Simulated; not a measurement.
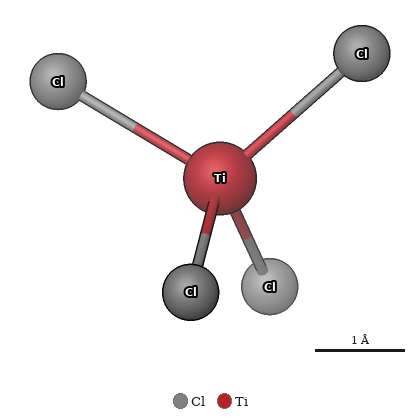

The input geometry (ball-and-stick view, seen at a tilt). Sticks mark near contacts.

Run report: TiCl$_{4}$, frequency calculation

- system: TiCl$_{4}$
- method: HF/6-31G*, RHF

The geometry was optimised with HF/6-31G*. Figures and captions count atoms from 1; the log counts them from 0 in places.

**Output**
```
Functional definition: HF
  name "HF"
  exchange = exact_x
  correlation = 0
1163 factors; integrals over basis functions are off by at most 2.5e-4 eV
mean field evaluation 1: about -73095.1907 eV, gradient 4.9e1 eV
mean field evaluation 2: about -73095.2409 eV, gradient 4.9e1 eV
mean field evaluation 4: about -73103.0538 eV, gradient 1.2e1 eV
mean field evaluation 8: about -73103.4404 eV, gradient 1.8e-1 eV
mean field -73103.44093564 eV, -2686.5019030929 hartree, gradient 1.4e-5 eV, S^2 0.000000; 0 other end points of the search recorded, 0 dependent functions left out
the calculation of the forces begins
reference -73103.44093564 eV, -2686.5019030929 hartree; 45, 45 occupied and 67, 67 virtual orbitals, 1163 factors
these checks for a lower state are left out or cut short: stability, starts, cluster_reference, orbital_swaps, neighbouring_geometries, increment
1163 factors; integrals over basis functions are off by at most 2.5e-4 eV
mean field evaluation 16: about -73103.4409 eV, gradient 4.2e-5 eV
mean field -73103.44092280 eV, -2686.5019026208 hartree, gradient 3.2e-6 eV, S^2 0.000000; 0 other end points of the search recorded, 0 dependent functions left out
the calculation of the forces begins
reference -73103.44092280 eV, -2686.5019026208 hartree; 45, 45 occupied and 67, 67 virtual orbitals, 1163 factors
these checks for a lower state are left out or cut short: stability, starts, cluster_reference, orbital_swaps, neighbouring_geometries, increment
1163 factors; integrals over basis functions are off by at most 2.5e-4 eV
mean field -73103.44092670 eV, -2686.5019027641 hartree, gradient 2.9e-6 eV, S^2 0.000000; 0 other end points of the search recorded, 0 dependent functions left out
the calculation of the forces begins
reference -73103.44092670 eV, -2686.5019027641 hartree; 45, 45 occupied and 67, 67 virtual orbitals, 1163 factors
these checks for a lower state are left out or cut short: stability, starts, cluster_reference, orbital_swaps, neighbouring_geometries, increment
1163 factors; integrals over basis functions are off by at most 2.5e-4 eV
mean field evaluation 32: about -73103.4409 eV, gradient 2.5e-6 eV
mean field -73103.44090649 eV, -2686.5019020215 hartree, gradient 5.3e-6 eV, S^2 0.000000; 0 other end points of the search recorded, 0 dependent functions left out
the calculation of the forces begins
reference -73103.44090649 eV, -2686.5019020215 hartree; 45, 45 occupied and 67, 67 virtual orbitals, 1163 factors
these checks for a lower state are left out or cut short: stability, starts, cluster_reference, orbital_swaps, neighbouring_geometries, increment
1163 factors; integrals over basis functions are off by at most 2.5e-4 eV
mean field -73103.44091254 eV, -2686.5019022440 hartree, gradient 5.1e-6 eV, S^2 0.000000; 0 other end points of the search recorded, 0 dependent functions left out
the calculation of the forces begins
reference -73103.44091254 eV, -2686.5019022440 hartree; 45, 45 occupied and 67, 67 virtual orbitals, 1163 factors
these checks for a lower state are left out or cut short: stability, starts, cluster_reference, orbital_swaps, neighbouring_geometries, increment
1163 factors; integrals over basis functions are off by at most 2.5e-4 eV
mean field -73103.44085304 eV, -2686.5019000575 hartree, gradient 8.9e-6 eV, S^2 0.000000; 0 other end points of the search recorded, 0 dependent functions left out
the calculation of the forces begins
reference -73103.44085304 eV, -2686.5019000575 hartree; 45, 45 occupied and 67, 67 virtual orbitals, 1163 factors
these checks for a lower state are left out or cut short: stability, starts, cluster_reference, orbital_swaps, neighbouring_geometries, increment
1163 factors; integrals over basis functions are off by at most 2.5e-4 eV
mean field -73103.44085294 eV, -2686.5019000538 hartree, gradient 8.9e-6 eV, S^2 0.000000; 0 other end points of the search recorded, 0 dependent functions left out
the calculation of the forces begins
reference -73103.44085294 eV, -2686.5019000538 hartree; 45, 45 occupied and 67, 67 virtual orbitals, 1163 factors
these checks for a lower state are left out or cut short: stability, starts, cluster_reference, orbital_swaps, neighbouring_geometries, increment
1163 factors; integrals over basis functions are off by at most 2.5e-4 eV
mean field -73103.44088218 eV, -2686.5019011281 hartree, gradient 6.4e-6 eV, S^2 0.000000; 0 other end points of the search recorded, 0 dependent functions left out
the calculation of the forces begins
reference -73103.44088218 eV, -2686.5019011281 hartree; 45, 45 occupied and 67, 67 virtual orbitals, 1163 factors
these checks for a lower state are left out or cut short: stability, starts, cluster_reference, orbital_swaps, neighbouring_geometries, increment
1163 factors; integrals over basis functions are off by at most 2.5e-4 eV
mean field evaluation 64: about -73103.4409 eV, gradient 6.2e-6 eV
mean field -73103.44089052 eV, -2686.5019014347 hartree, gradient 6.2e-6 eV, S^2 0.000000; 0 other end points of the search recorded, 0 dependent functions left out
the calculation of the forces begins
reference -73103.44089052 eV, -2686.5019014347 hartree; 45, 45 occupied and 67, 67 virtual orbitals, 1163 factors
these checks for a lower state are left out or cut short: stability, starts, cluster_reference, orbital_swaps, neighbouring_geometries, increment
1163 factors; integrals over basis functions are off by at most 2.5e-4 eV
mean field -73103.44092724 eV, -2686.5019027840 hartree, gradient 2.2e-6 eV, S^2 0.000000; 0 other end points of the search recorded, 0 dependent functions left out
the calculation of the forces begins
reference -73103.44092724 eV, -2686.5019027840 hartree; 45, 45 occupied and 67, 67 virtual orbitals, 1163 factors
these checks for a lower state are left out or cut short: stability, starts, cluster_reference, orbital_swaps, neighbouring_geometries, increment
1163 factors; integrals over basis functions are off by at most 2.5e-4 eV
mean field -73103.44093020 eV, -2686.5019028928 hartree, gradient 3.0e-6 eV, S^2 0.000000; 0 other end points of the search recorded, 0 dependent functions left out
the calculation of the forces begins
reference -73103.44093020 eV, -2686.5019028928 hartree; 45, 45 occupied and 67, 67 virtual orbitals, 1163 factors
Total energy: -73103.44093564 eV, -2686.5019030929 hartree
Atom 0 at    -1.029163    -0.069452     1.911420 Å, force    -0.000677    -0.000046     0.001258 eV/Å
Atom 1 at     0.000000    -0.000001     0.000001 Å, force    -0.000001     0.000002    -0.000003 eV/Å
Atom 2 at     1.758481    -1.272482     0.077890 Å, force     0.001157    -0.000838     0.000052 eV/Å
Atom 3 at    -1.332298    -0.701196    -1.565512 Å, force    -0.000875    -0.000460    -0.001029 eV/Å
Atom 4 at     0.602980     2.043119    -0.423799 Å, force     0.000396     0.001342    -0.000279 eV/Å
Dipole moment:     0.000000    -0.000000     0.000000 e Å
Vibrations: 121.82 121.82 147.17 147.17 147.18 407.34 511.57 511.58 511.59 cm⁻¹, zero-point energy 0.162868 eV
```

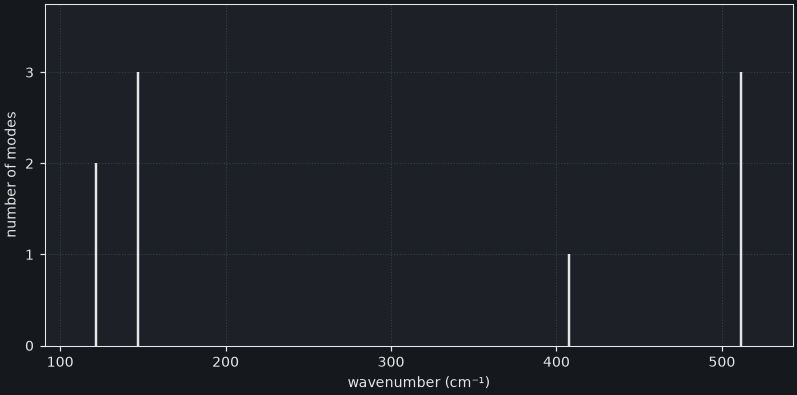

Harmonic vibrational wavenumbers from the force constants; neighbouring modes closer than 3 cm⁻¹ are counted in one stick. 9 modes from 122 to 512 cm⁻¹, none imaginary.

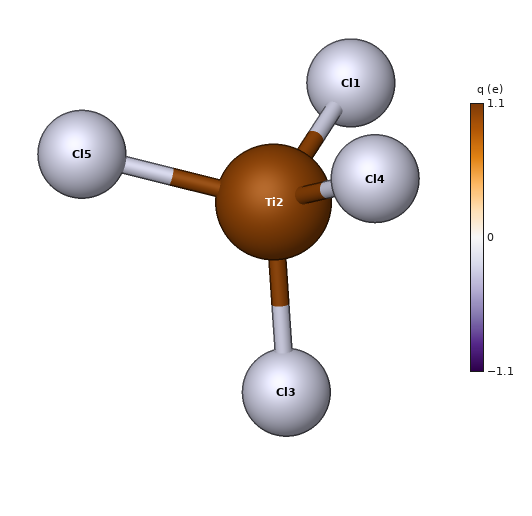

Mulliken charges, as the colour of each atom (ball-and-stick view, seen at a tilt; atoms are numbered from 1 in the order of the input; Mulliken charges depend strongly on the basis). By element: Cl −0.26 and Ti +1.03 e.

This output came from the following input.

**Input**
```yaml
crystal:
  periodic: [false, false, false]
  atoms:
    - symbol: Cl
      position_ang: [-1.029163, -0.069452, 1.911420]
    - symbol: Ti
      position_ang: [0.000000, -0.000001, 0.000001]
    - symbol: Cl
      position_ang: [1.758481, -1.272482, 0.077890]
    - symbol: Cl
      position_ang: [-1.332298, -0.701196, -1.565512]
    - symbol: Cl
      position_ang: [0.602980, 2.043119, -0.423799]
basis:
  gaussian:
    orbitals: "6-31G*"
total_charge: 0
hamiltonian:
  xc: hf
phonons:
  temperatures:
    t_min: 298.15
    t_max: 298.15
    t_step: 1
```

Launched with:
```bash
dft run job.yaml --threads 1 --pin off --max-ram 3480MiB --events-out events.jsonl --progress --plain --runs-dir runs
```

**Key numbers**

- outcome: converged
- total energy: −2686.501903 hartree
- basis functions: 112
- largest force: 0.001 eV/Å
- zero-point energy: 0.005985 hartree
- dipole moment: 0.00 D
- wavenumbers, lowest and highest: 122 and 512 cm⁻¹
- hardware: 1 thread of Arm Neoverse V2, 24 GiB of memory available, shared host
- wall time: 42 s
- peak memory: 0.28 GiB
